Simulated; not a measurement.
# Band structure of 2H-WS₂ monolayer in an electric field

2H-WS₂ monolayer, with a = 3.159 Å in the plane. Computed with PBE (a plane-wave cutoff of 420 eV and 18 × 18 × 1 k-points). The field stands at right angles to the layer. Each panel has its zero at its own valence-band top.

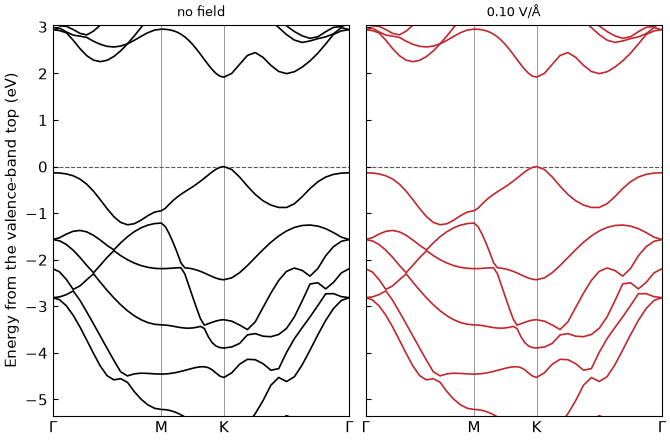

| field | gap on the path (eV) | smallest vertical gap (eV) | valence top | conduction bottom |
| --- | --- | --- | --- | --- |
| no field | 1.92 | 1.92 | K | K |
| 0.10 V/Å | 1.92 | 1.92 | K | K |

The gap on this path changes by less than 0.01 eV. Gaps from PBE tend to fall short of measured ones, often by a third or more. Spin–orbit coupling is left out.

Run times and hardware (PBE-D3(BJ), WS2, 3 atoms, k-mesh 18×18×1, cutoff 420 eV), all on 2 threads of Arm Neoverse V2, shared host:

| run | wall time |
| --- | --- |
| SCF, bands and DOS | 11 s |
| SCF and bands | 11 s |
